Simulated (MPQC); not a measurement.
# One shape, several levels: BH5O (B(H2O)H3)

Wanted: a comparison of 6 runs (HF/STO-3G, HF/3-21G, HF/def2-SVP, BLYP/6-31G, PBE0/def2-SVP, MP2/6-31G) of BH5O (B(H2O)H3). 

The results are computed with MPQC 2.3.1.

1 further run of the same task is left out (set aside as unsound or not needed).

## 1. The system as given

BH5O has 7 atoms, charge 0, and is taken as a singlet. As SMILES, `[H]B([H])([H])<-O`. Geometry: relaxed at GFN2-xTB.

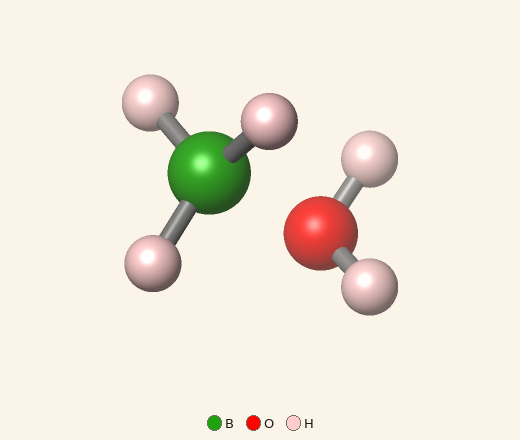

The structure, seen from a chosen angle (boron green, oxygen red, hydrogen pink).

## 2. Energy and gradient at HF/STO-3G (run 1)

File mol.in:

```
molecule<Molecule>: (
   symmetry = c1
   unit = angstrom
   { atoms geometry } = {
      B  [ 0.067800      -0.111690      -0.668890 ]
      O  [ 0.100820      -0.146640       1.030730 ]
      H  [ -0.836060      -0.142600       1.252490 ]
      H  [ 0.486320       0.708910       1.244780 ]
      H  [ 1.210120      -0.068530      -0.970290 ]
      H  [ -0.544260       0.876330      -0.930190 ]
      H  [ -0.484730      -1.115770      -0.958620 ]
   }
)
basis<GaussianBasisSet>: (
   name = "STO-3G"
   molecule = $:molecule
   basisdir = "."
   puream = yes
)
mpqc: (
   checkpoint = no
   savestate = no
   restart = no
   do_energy = yes
   do_gradient = yes
   optimize = no
   mole<CLHF>: (
      molecule = $:molecule
      basis = $:basis
      total_charge = 0
      memory = 1000000000
      print_evals = yes
      print_npa = yes
      maxiter = 120
      value_accuracy = 1e-08
      guess_wavefunction<CLHF>: (
         molecule = $:molecule
         total_charge = 0
         memory = 1000000000
         value_accuracy = 1e-3
         basis<GaussianBasisSet>: (
            name = "MINI (Huzinaga)"
            molecule = $:molecule
         )
      )
   )
)
```

The basis set STO-3G is read from a file made from the Basis Set Exchange's data (not shown).

Command:

```bash
mpqc mol.in > mol.out
```

Output:

```text
MPQC: Massively Parallel Quantum Chemistry
[...]
      CLSCF::init: total charge = 0
[...]
      nbasis = 15
[...]
      iter     1 energy = -101.2303568524 delta = 4.25376e-01
[...]
  LUMO is    10   A =   0.438104
  total scf energy = -101.0939030360
[...]
Value of the MolecularEnergy: -101.0939030360
  Gradient of the MolecularEnergy:
      1   -0.0040705661
      2    0.0060136145
      3    0.0015247350
      4   -0.0172264460
      5    0.0280962756
      6    0.0619348224
      7    0.0236988415
      8   -0.0097892242
      9   -0.0190281006
     10   -0.0013000938
     11   -0.0260560465
     12   -0.0189643932
[...]
      symmetry = c1
[...]
```

Wall time 0.14 s (1 thread of Arm Neoverse V2, shared host).

## 3. Energy and gradient at HF/3-21G (run 2)

File input.in:

```
% BH5O
molecule<Molecule>: (
   symmetry = c1
   unit = bohr
   { atoms geometry } = {
      B  [ 0.12812343  -0.21106351  -1.26401891 ]
      O  [ 0.19052219  -0.27710944   1.94779741 ]
      H  [ -1.57992442  -0.26947495   2.36686307 ]
      H  [ 0.91901161   1.33964575   2.35229329 ]
      H  [ 2.28679538  -0.12950293  -1.83358236 ]
      H  [ -1.02850234   1.65602369  -1.75780434 ]
      H  [ -0.91600694  -2.10849972  -1.81152926 ]
   }
)
basis<GaussianBasisSet>: (
   name = "3-21G"
   molecule = $:molecule
   basisdir = "."
   puream = yes
)
mpqc: (
   checkpoint = no
   savestate = no
   restart = no
   do_energy = yes
   do_gradient = yes
   optimize = no
   mole<CLHF>: (
      molecule = $:molecule
      basis = $:basis
      total_charge = 0
      memory = 1000000000
      print_evals = yes
      print_npa = yes
      maxiter = 120
      value_accuracy = 1e-08
      guess_wavefunction<CLHF>: (
         molecule = $:molecule
         total_charge = 0
         memory = 1000000000
         value_accuracy = 1e-3
         basis<GaussianBasisSet>: (
            name = "3-21G"
            molecule = $:molecule
         )
      )
   )
)
```

The basis set 3-21G is read from a file made from the Basis Set Exchange's data (not shown).

Command:

```bash
mpqc input.in > input.out
```

Output:

```text
MPQC: Massively Parallel Quantum Chemistry
[...]
      CLSCF::init: total charge = 0
[...]
      nbasis = 28
[...]
      iter     1 energy = -100.9528773180 delta = 1.75535e-01
[...]
  LUMO is    10   A =   0.182225
  total scf energy = -101.8574950071
[...]
Value of the MolecularEnergy: -101.8574950071
  Gradient of the MolecularEnergy:
      1   -0.0052388106
      2    0.0077128448
      3    0.0098665310
      4    0.0057854903
      5   -0.0082216884
      6    0.0132888354
      7    0.0060453898
      8    0.0048006021
      9   -0.0112103131
     10   -0.0071610117
     11   -0.0037934281
     12   -0.0112019012
[...]
      symmetry = c1
[...]
```

Run time: 0.38 s. Hardware: 1 thread of Arm Neoverse V2, shared host.

Runs 3 to 4 aren't shown in full; the table further down has their settings and results.

## 4. Energy and gradient at PBE0/def2-SVP (run 5)

File input.in:

```
molecule<Molecule>: (
    symmetry = c1
    unit = angstrom
    { atoms geometry } = {
        B  [ 0.067800 -0.111690 -0.668890 ]
        O  [ 0.100820 -0.146640 1.030730 ]
        H  [ -0.836060 -0.142600 1.252490 ]
        H  [ 0.486320 0.708910 1.244780 ]
        H  [ 1.210120 -0.068530 -0.970290 ]
        H  [ -0.544260 0.876330 -0.930190 ]
        H  [ -0.484730 -1.115770 -0.958620 ]
    }
)
basis<GaussianBasisSet>: (
    name = "def2-SVP"
    molecule = $:molecule
    basisdir = "."
    puream = yes
)
mpqc: (
    checkpoint = no
    savestate = no
    restart = no
    do_energy = yes
    do_gradient = yes
    optimize = no
    mole<CLKS>: (
        molecule = $:molecule
        basis = $:basis
        total_charge = 0
        memory = 1000000000
        print_evals = yes
        print_npa = yes
        maxiter = 120
        value_accuracy = 1e-08
        functional<SumDenFunctional>: (
            a0 = 0.25
            coefs = [ 0.75 1 ]
            funcs: [ <PBEXFunctional>: () <PBECFunctional>: () ]
        )
        integrator<RadialAngularIntegrator>: ( grid = xfine )
        guess_wavefunction<CLHF>: (
            molecule = $:molecule
            total_charge = 0
            memory = 1000000000
            value_accuracy = 1e-3
            basis<GaussianBasisSet>: (
                name = "STO-3G"
                molecule = $:molecule
            )
        )
    )
)
```

The basis set def2-SVP is read from a file made from the Basis Set Exchange's data (not shown).

Command:

```bash
mpqc -o input.out input.in
```

Output:

```text
MPQC: Massively Parallel Quantum Chemistry
[...]
      CLSCF::init: total charge = 0
[...]
      nbasis = 15
[...]
      iter     1 energy = -100.5147224143 delta = 4.23796e-01
[...]
  Integrated electron density error = -0.004850238429
  iter     1 energy = -102.7008217569 delta = 1.05576e-01
  Integrated electron density error = 0.000067250098
  iter     2 energy = -102.8311486909 delta = 2.48003e-02
[...]
  Integrated electron density error = 0.000000370320
  iter     9 energy = -102.8475805145 delta = 9.17878e-07
  Integrated electron density error = 0.000000370319
  iter    10 energy = -102.8475805146 delta = 1.66808e-07
  Integrated electron density error = 0.000000370322
  iter    11 energy = -102.8475805146 delta = 2.43109e-08
[...]
  LUMO is    10   A =   0.007887
  total scf energy = -102.8475805146
[...]
  Integrated electron density error = 0.000000368241
  Total Gradient:
[...]
Value of the MolecularEnergy: -102.8475805146
  Gradient of the MolecularEnergy:
      1   -0.0010075764
      2    0.0010681860
      3   -0.0071100392
      4   -0.0034654400
      5    0.0060983636
      6    0.0142501903
      7    0.0019783575
      8   -0.0045319938
      9   -0.0058664368
     10    0.0030953258
     11   -0.0039390064
     12   -0.0059355117
[...]
        symmetry = c1
[...]
```

It took 23 s on 1 thread of Arm Neoverse V2, shared host; peak memory 0.15 GiB.

## 5. Energy and gradient at MP2/6-31G (run 6)

File mol.in:

```
% BH5O
molecule<Molecule>: (
  symmetry = c1
  unit = angstrom
  { atoms geometry } = {
    B  [ 0.067800      -0.111690      -0.668890 ]
    O  [ 0.100820      -0.146640       1.030730 ]
    H  [ -0.836060      -0.142600       1.252490 ]
    H  [ 0.486320       0.708910       1.244780 ]
    H  [ 1.210120      -0.068530      -0.970290 ]
    H  [ -0.544260       0.876330      -0.930190 ]
    H  [ -0.484730      -1.115770      -0.958620 ]
  }
)
basis<GaussianBasisSet>: (
  name = "6-31G"
  molecule = $:molecule
  basisdir = "."
  puream = yes
)
mpqc: (
  checkpoint = no
  savestate = no
  restart = no
  do_energy = yes
  do_gradient = yes
  optimize = no
  mole<MBPT2>: (
    molecule = $:molecule
    basis = $:basis
    memory = 1000000000
    method = mp
    nfzc = 2
    reference<CLHF>: (
      molecule = $:molecule
      basis = $:basis
      total_charge = 0
      memory = 1000000000
      print_evals = yes
      maxiter = 120
      value_accuracy = 1e-08
      guess_wavefunction<CLHF>: (
        molecule = $:molecule
        total_charge = 0
        memory = 1000000000
        value_accuracy = 1e-3
        basis<GaussianBasisSet>: (
          name = "MINI (Huzinaga)"
          molecule = $:molecule
        )
      )
    )
  )
)
```

The basis set 6-31G is read from a file made from the Basis Set Exchange's data (not shown).

Command:

```bash
mpqc -o mol.out mol.in
```

Output:

```text
MPQC: Massively Parallel Quantum Chemistry
[...]
      CLSCF::init: total charge = 0
[...]
      nbasis = 15
[...]
      iter     1 energy = -101.2303568524 delta = 4.25376e-01
[...]
  LUMO is    10   A =   0.147231
  total scf energy = -102.3730474646
[...]
  MP2 correlation energy [au]:         -0.193365893253
  MP2 energy [au]:                   -102.566413357899
[...]
Value of the MolecularEnergy: -102.5664133579
  Gradient of the MolecularEnergy:
      1   -0.0048882656
      2    0.0073352062
      3    0.0163098260
      4    0.0008567232
      5   -0.0006590090
      6    0.0087842462
      7    0.0149118045
      8    0.0055341506
      9   -0.0125805934
     10   -0.0114908202
     11   -0.0115713022
     12   -0.0124950263
[...]
        symmetry = c1
[...]
```

It took 1.6 s on 1 thread of Arm Neoverse V2, shared host.

## 6. Overview of the runs

```csv
run,level,starting guess,integration grid,energy (Eh),HOMO energy (eV),LUMO energy (eV),HOMO–LUMO gap (eV),wall time
1,HF/STO-3G,MINI (Huzinaga),–,-101.093903,-10.32,11.92,22.24,0.14 s
2,HF/3-21G,3-21G,–,-101.857495,-11.71,4.96,16.67,0.38 s
3,HF/def2-SVP,huckel STO-3G,–,-102.345169,-11.80,3.49,15.28,3 s
4,BLYP/6-31G,STO-3G,xfine,-102.966468,-6.42,-0.76,5.67,9.3 s
5,PBE0/def2-SVP,STO-3G,xfine,-102.847581,-8.11,0.21,8.32,23 s
6,MP2/6-31G,MINI (Huzinaga),–,-102.566413,-11.75,4.01,15.76,1.6 s
```

## 7. Results

| quantity | value |
| --- | --- |
| run 6: total energy | -102.56641 Eh |
| run 6: HOMO energy (Hartree–Fock orbitals) | -11.75 eV |
| run 6: LUMO energy (Hartree–Fock orbitals) | 4.01 eV |
| run 6: HOMO–LUMO gap (Hartree–Fock orbitals) | 15.76 eV |
| run 6: correlation energy (2 core orbitals frozen) | -193.4 mEh |
| run 6: largest force on an atom | 1.056 eV/Å |

In words: Over runs 1, 2, 3, 4, 5 the HOMO–LUMO gap runs from 5.67 eV (BLYP/6-31G) to 22.24 eV (HF/STO-3G). The two ends differ in method and basis. Totals of different functionals can't be ranked against each other. In run 1 the basis is minimal, so the values are rough. All runs together took 38 s, the longest 23 s.
